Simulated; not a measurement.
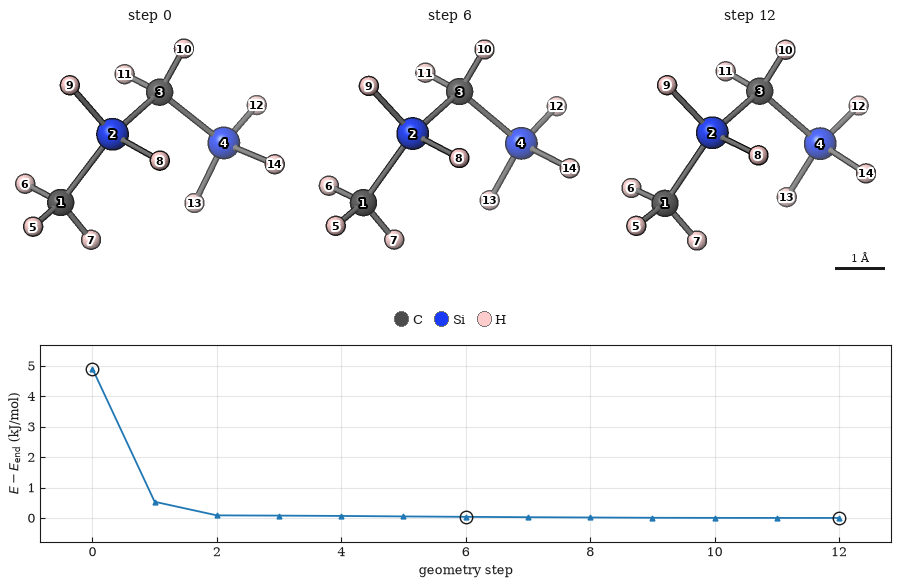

Frames of a relaxation of C2H10Si2, marked on the history of the run. Style: ball-and-stick. Shown at a tilt.

The start comes from PBE-D4/def2-SVP.

Theory: RKS PBE0-D4/def2-TZVP.

The input:
```yaml
crystal:
  periodic: [false, false, false]
  atoms:
    - {symbol: C, position_ang: [-1.598487, 0.686075, 1.084726]}
    - {symbol: Si, position_ang: [-0.296906, -0.683820, 1.051201]}
    - {symbol: C, position_ang: [1.210257, -0.176859, 0.015552]}
    - {symbol: Si, position_ang: [0.902978, 0.049198, -1.837675]}
    - {symbol: H, position_ang: [-2.473570, 0.386124, 1.695495]}
    - {symbol: H, position_ang: [-1.179489, 1.615981, 1.521405]}
    - {symbol: H, position_ang: [-1.957807, 0.919947, 0.062198]}
    - {symbol: H, position_ang: [-0.891288, -1.943452, 0.472848]}
    - {symbol: H, position_ang: [0.146720, -0.993332, 2.460000]}
    - {symbol: H, position_ang: [1.999899, -0.949528, 0.139835]}
    - {symbol: H, position_ang: [1.624323, 0.769044, 0.428672]}
    - {symbol: H, position_ang: [2.158885, 0.482499, -2.548531]}
    - {symbol: H, position_ang: [-0.151668, 1.095409, -2.088697]}
    - {symbol: H, position_ang: [0.432451, -1.243385, -2.449531]}
basis:
  gaussian: {orbitals: def2-TZVP}
hamiltonian: {xc: pbe0, dispersion: d4}
relax: {f_tol: 0.005, max_steps: 150}
```

Run as
```bash
dft run in.yaml --threads 4 --pin off --events-out ev --progress --plain --max-ram 10444MiB
```

Q: What happens along the run?

A: The energy falls by 4.91 kJ/mol in 12 geometry steps. Largest force component: 0.48 eV/Å at the start, 0.0015 eV/Å at the end. The forces were under the threshold at step 4 (counted from 0), but the run went on from there. The largest move after the best rigid fit is that of H14, 0.26 Å. By element the largest moves are H 0.26 Å, C 0.09 Å, Si 0.08 Å. Among the contacts that change: Si2–C3 1.898 → 1.875 Å, C1–Si2 1.890 → 1.870 Å, Si2–H8 1.508 → 1.490 Å, C3–H10 1.112 → 1.096 Å. The run took 23 s on 4 threads of Intel Xeon 6975P-C, on a shared host. From step 0 to 6: H14 moves most (0.13 Å), energy −4.87 kJ/mol. From step 6 to 12: H14 moves most (0.13 Å), energy −0.04 kJ/mol.

```json
{"step": "0", "E − E(0), kJ/mol": "0.00", "largest force component, eV/Å": "0.4849"}
{"step": "1", "E − E(0), kJ/mol": "-4.37", "largest force component, eV/Å": "0.1366"}
{"step": "2", "E − E(0), kJ/mol": "-4.82", "largest force component, eV/Å": "0.0171"}
{"step": "3", "E − E(0), kJ/mol": "-4.83", "largest force component, eV/Å": "0.0079"}
{"step": "4", "E − E(0), kJ/mol": "-4.84", "largest force component, eV/Å": "0.0049"}
{"step": "5", "E − E(0), kJ/mol": "-4.86", "largest force component, eV/Å": "0.0091"}
{"step": "6", "E − E(0), kJ/mol": "-4.87", "largest force component, eV/Å": "0.0179"}
{"step": "7", "E − E(0), kJ/mol": "-4.88", "largest force component, eV/Å": "0.0287"}
{"step": "8", "E − E(0), kJ/mol": "-4.89", "largest force component, eV/Å": "0.0258"}
{"step": "9", "E − E(0), kJ/mol": "-4.90", "largest force component, eV/Å": "0.0135"}
{"step": "10", "E − E(0), kJ/mol": "-4.90", "largest force component, eV/Å": "0.0051"}
{"step": "11", "E − E(0), kJ/mol": "-4.90", "largest force component, eV/Å": "0.0046"}
{"step": "12", "E − E(0), kJ/mol": "-4.91", "largest force component, eV/Å": "0.0015"}
```
